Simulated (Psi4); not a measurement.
## Single-point calculation of BBr2F

- system: BBr2F, SMILES FB(Br)Br
- method: CAM-B3LYP/cc-pVDZ, RKS (Psi4 1.11)

The run did not end well. The geometry comes from this level: PBE0-D4/def2-TZVP.

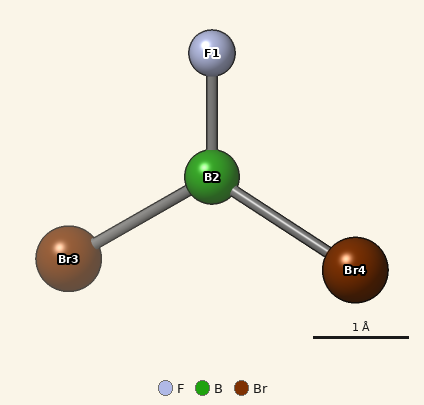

The structure as given in the input (ball-and-stick view, seen at an oblique angle; atoms are numbered from 1 in the order of the input). Bond lengths as drawn: B–Br 1.90 Å and B–F 1.31 Å.

The input (run.py):
```python
import psi4

psi4.set_memory('2200 MB')
psi4.set_num_threads(1)
psi4.core.set_output_file('output.dat', False)

molecule = psi4.geometry("""
0 1
F      1.316550     0.465960     0.364370
B      0.123960     0.043770     0.034160
Br    -0.483040    -1.629420     0.701450
Br    -0.957470     1.119690    -1.099980
symmetry c1
""")

options = {'basis': 'cc-pVDZ', 'reference': 'rks', 'puream': True, 'e_convergence': 1e-09, 'd_convergence': 1e-08, 'scf_type': 'pk', 'dft_radial_points': 99, 'dft_spherical_points': 590}
psi4.set_options(options)

e = psi4.energy('CAM-B3LYP', molecule=molecule)
print('E =', round(e, 9))
```

Run as:
```bash
python run.py
```

The program's output:
```
=> Loading Basis Set <=

    Name: CC-PVDZ
    Role: ORBITAL
    Keyword: BASIS

         ---------------------------------------------------------
                                   SCF
                              RKS Reference
                        1 Threads,   2098 MiB Core
         ---------------------------------------------------------

  ==> Geometry <==

    Molecular point group: c1
    Full point group: C1

    Geometry (in Angstrom), charge = 0, multiplicity = 1:

       Center              X                  Y                   Z               Mass
    ------------   -----------------  -----------------  -----------------  -----------------
         F            1.781326170517     0.630418848219     0.492948765963    18.998403162730
         B            0.588736170517     0.208228848219     0.162738765963    11.009305360000
         BR          -0.018263829483    -1.464961151781     0.830028765963    78.918337600000
         BR          -0.492693829483     1.284148848219    -0.971401234037    78.918337600000

  Running in c1 symmetry.

  Rotational constants: A =      0.18853  B =      0.03874  C =      0.03214 [cm^-1]
  Rotational constants: A =   5651.94688  B =   1161.39198  C =    963.42277 [MHz]
  Nuclear repulsion =  430.663016420337158

  Charge       = 0
  Multiplicity = 1
  Electrons    = 84
  Nalpha       = 42
  Nbeta        = 42

  ==> Algorithm <==

  SCF Algorithm Type is PK.
  DIIS enabled.
  MOM disabled.
  Fractional occupation disabled.
  Guess Type is SAD.
  Energy threshold   = 1.00e-09
  Density threshold  = 1.00e-08
  Integral threshold = 1.00e-12

  ==> Primary Basis <==

  Basis Set: CC-PVDZ
    Blend: CC-PVDZ
    Number of shells: 34
    Number of basis functions: 82
    Number of Cartesian functions: 88
    Spherical Harmonics?: true
    Max angular momentum: 2

  ==> DFT Potential <==

   => LibXC <=

    Version 7.1.2

   => Composite Functional: CAM-B3LYP <=

    CAM-B3LYP Hyb-GGA Exchange-Correlation Functional

    Deriv               =              1
    GGA                 =           TRUE
    Meta                =          FALSE

    Exchange Hybrid     =           TRUE
    MP2 Hybrid          =          FALSE

   => Exchange Functionals <=

    0.3500         Becke 88 [omega = 0.3300]
    0.4600   Short-range recipe for B88 functional - erf [omega = 0.3300]

   => Exact (HF) Exchange <=

    0.4600            HF,LR [omega = 0.3300]
    0.1900               HF

   => Correlation Functionals <=

    0.1900   Vosko, Wilk & Nusair (VWN5)
    0.8100   Lee, Yang & Parr

   => LibXC Density Thresholds  <==

    XC_HYB_GGA_XC_CAM_B3LYP:  1.00E-14

   => Molecular Quadrature <=

    Radial Scheme          =       TREUTLER
    Pruning Scheme         =           NONE
    Nuclear Scheme         =       TREUTLER

    Blocking Scheme        =         OCTREE
    BS radius alpha        =              1
    Pruning alpha          =              1
    Radial Points          =             99
    Spherical Points       =            590
    Total Points           =         216300
    Total Blocks           =           1649
    Max Points             =            256
    Max Functions          =             82
    Weights Tolerance      =       1.00E-15

  ==> Integral Setup <==

  Using in-core PK algorithm.
   Calculation information:
      Number of atoms:                   4
      Number of AO shells:              34
      Number of primitives:            224
      Number of atomic orbitals:        88
      Number of basis functions:        82

      Integral cutoff                 1.00e-12
      Number of threads:                 1

  Performing in-core PK
  Using 17375718 doubles for integral storage.
  We computed 167819 shell quartets total.
  Whereas there are 177310 unique shell quartets.

  Computing range-separated integrals for PK
```

Outcome:

| quantity | value |
| --- | --- |
| outcome | stopped at the time limit |
| hardware | 1 thread of Intel Xeon @ 2.50GHz (Skylake/Cascade Lake), 32 GiB of memory available, shared host |
| wall time | 3.2 min |
| peak memory | 0.53 GiB |

Diagnosis:

The run was cut off by its time limit, so the output is incomplete.
